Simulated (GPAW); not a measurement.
# Ge K ELNES/XANES of diamond-type (Si)₁₋ₓ(Ge)ₓ at x = 1 from DFT

What does the Ge K edge look like in diamond-type (Si)₁₋ₓ(Ge)ₓ at x = 1?

Main program and level: GPAW 26.7.0; X-ray absorption from dipole matrix elements to empty bands, plane-wave PAW LDA.

## (1) Starting point

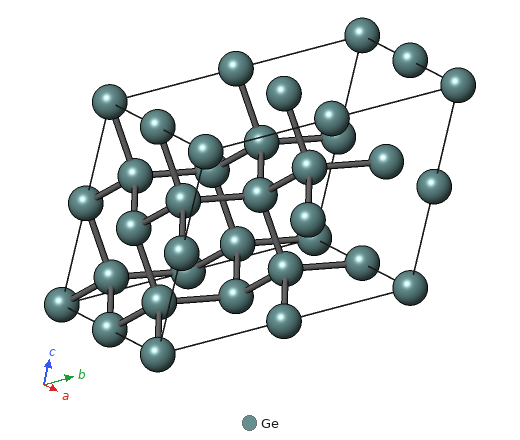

The starting structure, seen slightly off an axis (germanium teal). Bonds to atoms that aren't drawn are left out. Some periodic images of atoms are drawn too.

As a file:

```
Ge
1.0
     0.00000    5.65800    5.65800
     5.65800    0.00000    5.65800
     5.65800    5.65800    0.00000
Ge
16
Direct
  0.00000 0.00000 0.00000
  0.12500 0.12500 0.12500
  0.00000 0.00000 0.50000
  0.12500 0.12500 0.62500
  0.00000 0.50000 0.00000
  0.12500 0.62500 0.12500
  0.00000 0.50000 0.50000
  0.12500 0.62500 0.62500
  0.50000 0.00000 0.00000
  0.62500 0.12500 0.12500
  0.50000 0.00000 0.50000
  0.62500 0.12500 0.62500
  0.50000 0.50000 0.00000
  0.62500 0.62500 0.12500
  0.50000 0.50000 0.50000
  0.62500 0.62500 0.62500
```

## (2) Ground state of the crystal

The ground state comes first: it tells whether the system has a gap, which decides how the excited electron is treated.

Input file scf.py:

```python
import numpy as np
from ase import Atoms
from ase.parallel import parprint, paropen
from gpaw import GPAW, PW, FermiDirac, Mixer, MixerDif, setup_paths
from gpaw.test import gen
setup_paths.insert(0, '.')
gen('Ge', name='nch1s', xcname='LDA', corehole=(1, 0, 0), write_xml=True)
from gpaw.mpi import world
world.barrier()

atoms = Atoms('Ge16',
    cell=[[0, 5.658, 5.658],
     [5.658, 0, 5.658],
     [5.658, 5.658, 0]],
    scaled_positions=[[0, 0, 0],
     [0.125, 0.125, 0.125],
     [0, 0, 0.5],
     [0.125, 0.125, 0.625],
     [0, 0.5, 0],
     [0.125, 0.625, 0.125],
     [0, 0.5, 0.5],
     [0.125, 0.625, 0.625],
     [0.5, 0, 0],
     [0.625, 0.125, 0.125],
     [0.5, 0, 0.5],
     [0.625, 0.125, 0.625],
     [0.5, 0.5, 0],
     [0.625, 0.625, 0.125],
     [0.5, 0.5, 0.5],
     [0.625, 0.625, 0.625]],
    pbc=True)
atoms.calc = calc = GPAW(legacy_gpaw=True, mode=PW(400, force_complex_dtype=True), xc='LDA', setups={0: 'nch1s'},
    kpts={'size': (4, 4, 4), 'gamma': True}, occupations=FermiDirac(0.05),
    charge=0, mixer=Mixer(0.1, 5, 50), maxiter=150,
    convergence={'density': 0.0001, 'eigenstates': 1e-6}, txt='scf.txt')
energy = atoms.get_potential_energy() + calc.get_reference_energy()
ef = calc.get_fermi_level()
out = dict(energy=energy, fermi=ef, forces=atoms.get_forces().tolist())
parprint(f'all-electron energy {energy:.4f} eV, Fermi level {ef:.4f} eV')
ev = np.array([[calc.get_eigenvalues(k, s) for k in range(len(calc.get_ibz_k_points()))] for s in range(calc.get_number_of_spins())])
out['homo'], out['lumo'], out['counts'] = ev[ev < ef].max(), ev[ev > ef].min(), sorted(set((ev < ef).sum((0, 2)).tolist()))
out['filled'] = (ev[:, 0] < ef).sum(1).tolist()
import json
with paropen('out.json', 'w') as f:
    json.dump(out, f)
```

Run with:

```console
> OMP_NUM_THREADS=1 mpirun -n 4 gpaw python scf.py
```

Numbers of over 12 decimals in the logs are rounded to 6 here.

Output:

```text
Input parameters:
  convergence: {density: 0.0001,
                eigenstates: 1e-06}
  kpts: {gamma: True,
         size: (4, 4, 4)}
  maxiter: 150
  mixer: {backend: pulay,
          beta: 0.1,
          method: separate,
          nmaxold: 5,
          weight: 50}
  mode: {ecut: 400.0,
         force_complex_dtype: True,
         name: pw}
  occupations: {fixmagmom: False,
                name: fermi-dirac,
                width: 0.05}
  setups: {0: nch1s}

Initialize ...

[... PAW data sets ...]

Reference energy: -912285.083431  # eV

Spin-paired calculation

[... convergence settings ...]
Symmetries present (total): 24
  [... symmetry matrices ...]

64 k-points: 4 x 4 x 4 Monkhorst-Pack grid + [1/8,1/8,1/8]
8 k-points in the irreducible part of the Brillouin zone
       k-points in crystal coordinates                weights
   0:     0.00000000    0.00000000    0.00000000          1/64
   1:     0.25000000    0.25000000    0.00000000          6/64
   2:     0.25000000    0.25000000    0.25000000          8/64
   3:     0.50000000    0.25000000   -0.25000000          6/64
   4:     0.50000000    0.25000000    0.25000000         12/64
   5:     0.50000000    0.50000000    0.00000000          3/64
   6:     0.50000000    0.50000000    0.25000000         24/64
   7:     0.50000000    0.50000000    0.50000000          4/64

Wave functions: Plane wave expansion
  Cutoff energy: 400.000 eV
  Number of coefficients (min, max): 6526, 6620
  Pulay-stress correction: 0.000000 eV/Ang^3 (de/decut=0.000000)
  Using FFTW library
  Wavefunction extrapolation:
    Improved wavefunction reuse through dual PAW basis

Occupation numbers: Fermi-Dirac:
  width: 0.0500  # eV

Eigensolver
   Davidson(niter=2)

Densities:
  Coarse grid: 40*40*40 grid
  Fine grid: 80*80*80 grid
  Total Charge: 0.000000

Density mixing:
  Method: separate
  Backend: pulay
  Linear mixing parameter: 0.1
  old densities: 5
  Width of damping distribution: 1.1
  Damping of long wavelength oscillations: 50

[... Hamiltonian set-up ...]
Number of atoms: 16
Number of atomic orbitals: 64
Number of bands in calculation: 43
Number of valence electrons: 64
Bands to converge: occupied

... initialized

Initializing position-dependent things.

Density initialized from atomic densities
Creating initial wave functions:
  43 bands from LCAO basis set

                             Ge

                    Ge   Ge
                      Ge
                Ge
             Ge            Ge
                  Ge
                  Ge
         Ge            Ge
                    Ge
              Ge
           Ge   Ge

       Ge

Atomic positions and initial magnetic moments

Positions:
   0 Ge     0.000000    0.000000    0.000000    ( 0.0000,  0.0000,  0.0000)
   1 Ge     1.414500    1.414500    1.414500    ( 0.0000,  0.0000,  0.0000)
   2 Ge     2.829000    2.829000    0.000000    ( 0.0000,  0.0000,  0.0000)
   3 Ge     4.243500    4.243500    1.414500    ( 0.0000,  0.0000,  0.0000)
   4 Ge     2.829000    0.000000    2.829000    ( 0.0000,  0.0000,  0.0000)
   5 Ge     4.243500    1.414500    4.243500    ( 0.0000,  0.0000,  0.0000)
   6 Ge     5.658000    2.829000    2.829000    ( 0.0000,  0.0000,  0.0000)
[...]
13 Ge     4.243500    4.243500    7.072500    ( 0.0000,  0.0000,  0.0000)
  14 Ge     5.658000    5.658000    5.658000    ( 0.0000,  0.0000,  0.0000)
  15 Ge     7.072500    7.072500    7.072500    ( 0.0000,  0.0000,  0.0000)

Unit cell:
           periodic     x           y           z      points  spacing
  1. axis:    yes    0.000000    5.658000    5.658000    40     0.1633
  2. axis:    yes    5.658000    0.000000    5.658000    40     0.1633
  3. axis:    yes    5.658000    5.658000    0.000000    40     0.1633

  Lengths:   8.001620   8.001620   8.001620
  Angles:   60.000000  60.000000  60.000000

Effective grid spacing dv^(1/3) = 0.1782

iter:   1   -83.784680
iter:   2   -83.638331   -2.36  -0.90
iter:   3   -83.244058   -1.78  -0.93
iter:   4   -83.130328   -3.24  -1.30
iter:   5   -83.128907   -4.00  -1.45
iter:   6   -82.979776   -2.82  -1.45
iter:   7   -82.979929   -4.53  -3.18
iter:   8   -82.979962c  -5.68  -3.28
iter:   9   -82.979985c  -5.87  -3.27
iter:  10   -82.979977c  -7.06c -3.37
iter:  11   -82.979960c  -7.22c -3.43
iter:  12   -82.979953c  -7.20c -3.75
iter:  13   -82.979954c  -8.29c -4.41c

Converged after 13 iterations.

Dipole moment: (-25.625228, -25.625228, -25.625228) |e|*Ang

Energy contributions relative to reference atoms: (reference = -912285.083431)

Kinetic:       +208.548908
Potential:     -187.899600
External:        +0.000000
XC:            -103.642367
Entropy (-ST):   -0.007880
Local:           +0.017046
SIC:             +0.000000
--------------------------
Free energy:    -82.983894
Extrapolated:   -82.979954

Showing only first 2 kpts
 Kpt  Band  Eigenvalues  Occupancy
  0    30      5.66882    0.88176
  0    31      5.66882    0.88176
  0    32      5.66882    0.88176
  0    33      5.73606    0.34093

  1    30      4.79116    2.00000
  1    31      4.79116    2.00000
  1    32      6.15673    0.00009
  1    33      7.00269    0.00000

Fermi level: 5.65694

No gap
No difference between direct/indirect transitions

Forces in eV/Ang:
  0 Ge   -0.00000    0.00000    0.00000
  1 Ge   -0.00010   -0.00010   -0.00010
  2 Ge   -0.00000   -0.00000   -0.00009
  3 Ge    0.00010    0.00010   -0.00010
  4 Ge    0.00000   -0.00009    0.00000
  5 Ge    0.00010   -0.00010    0.00010
  6 Ge    0.00009   -0.00000    0.00000
[...]
13 Ge    0.00006    0.00006   -0.00006
 14 Ge    0.00000   -0.00000    0.00000
 15 Ge   -0.00006   -0.00006   -0.00006
Scalar-relativistic atomic LDA calculation for Ge (Germanium, Z=32)
Core hole in 1s state (1s occupation: 2.0)
600 radial gridpoints.
|------------------------------------------------|
|------------------------------------------------|
[... the atom generator's iteration count ...]

Energy contributions:
-------------------------
Kinetic:    +2131.696277
XC:           -76.507741
Potential:  -4150.554705
-------------------------
Total:      -2095.366170

state      eigenvalue         ekin         rmax
-----------------------------------------------
1s^2.0 :  -401.842866   515.090131        0.031
2s^2.0 :   -50.305902    98.964053        0.176
2p^6.0 :   -44.029760    96.564637        0.141
3s^2.0 :    -6.161413    22.614711        0.543
3p^6.0 :    -4.240727    20.252387        0.543
3d^10.0:    -1.086330    14.971427        0.502
4s^2.0 :    -0.438785     2.517022        1.731
4p^2.0 :    -0.148734     1.354017        2.197
-----------------------------------------------
(units: Bohr and Hartree)

Generating PAW setup
Kinetic energy of the core from tauc = 2147.271331
Cutoffs:
rc(s)=1.900
rc(p)=1.900
rc(d)=1.900
rc(vbar)=1.710
rc(comp)=1.900
rc(nct)=1.900

Kinetic energy of the core states: 2123.954199
Charge: 0.0
Core electrons: 28.0
Valence electrons: 4.0
Pseudo-core charge: 2.362372
Shape function alpha=2.770
Pseudo-electron charge 6.607509
state    eigenvalue         norm
--------------------------------
4s(2) :    -0.438785     1.111852
*s    :     0.561215
4p(2) :    -0.148734     1.010717
*p    :     0.851266
*d    :     0.000000
--------------------------------

Diagonalizing with gridspacing h=0.050

state   all-electron     PAW
-------------------------------
4s:      -0.438785    -0.439067
4p:      -0.148734    -0.148919
*d:                    0.033272
*f:                    0.068661
-------------------------------
all-electron energy -912368.0634 eV, Fermi level 5.6569 eV
```

The job ended after 11 s (4 MPI ranks of AMD EPYC 9R45, shared host; peak memory 0.31 GiB; 45 s of CPU time).

The mesh shows no gap, so the system is treated as a metal and the core electron is put at the Fermi level (neutral cell).

## (3) Reference energy of the cell

The photon energy needs a difference of total energies, so the cell and mesh of the coming hole run are first run without a hole.

Edit scf.py of step 2 so:

```diff
@@ -32,3 +32,3 @@
 atoms.calc = calc = GPAW(legacy_gpaw=True, mode=PW(400, force_complex_dtype=True), xc='LDA', setups={0: 'nch1s'},
-    kpts={'size': (4, 4, 4), 'gamma': True}, occupations=FermiDirac(0.05),
+    kpts={'size': (3, 3, 3), 'gamma': True}, occupations=FermiDirac(0.1),
     charge=0, mixer=Mixer(0.1, 5, 50), maxiter=150,
```

Output:

```text
Input parameters:
  convergence: {density: 0.0001,
                eigenstates: 1e-06}
  kpts: {gamma: True,
         size: (3, 3, 3)}
  maxiter: 150
  mixer: {backend: pulay,
          beta: 0.1,
          method: separate,
          nmaxold: 5,
          weight: 50}
  mode: {ecut: 400.0,
         force_complex_dtype: True,
         name: pw}
  occupations: {fixmagmom: False,
                name: fermi-dirac,
[...]
4s(2) :    -0.438785     1.111852
*s    :     0.561215
4p(2) :    -0.148734     1.010717
*p    :     0.851266
*d    :     0.000000
--------------------------------

Diagonalizing with gridspacing h=0.050

state   all-electron     PAW
-------------------------------
4s:      -0.438785    -0.439067
4p:      -0.148734    -0.148919
*d:                    0.033272
*f:                    0.068661
-------------------------------
all-electron energy -912367.7774 eV, Fermi level 5.6308 eV
[key lines of the parts left out:]
Converged after 13 iterations.
Dipole moment: (-25.589115, -25.589115, -25.589115) |e|*Ang
Free energy:    -82.720140
Fermi level: 5.63082
```

It took 8.4 s on 4 MPI ranks; peak memory 0.3 GiB; 33 s of CPU time.

Reference energy: -912367.777 eV with the cores included.

(Part 1 of 2 ends here.)

[Banner, clock and machine lines of the logs are left out without a mark of their own.]

[Logs are printed without paths, hosts, clocks, repeated set-up lines and the standing remarks that a program may print on its own settings, such as how far it seeks lower states.]

[Hosts, paths, dates, database ids (printed as entryN), source tags and the programs' standing remarks are cut or masked in the printed files.]

[Lists of maxima count a maximum above −3 eV only where it reaches 4 % of the highest in the window and stands out from its surroundings by 2 % of it (1.5 % where it reaches 55 %); shoulders and weaker maxima are passed over, and of the rest the first, up to two pre-edge ones and the few strongest are named.]
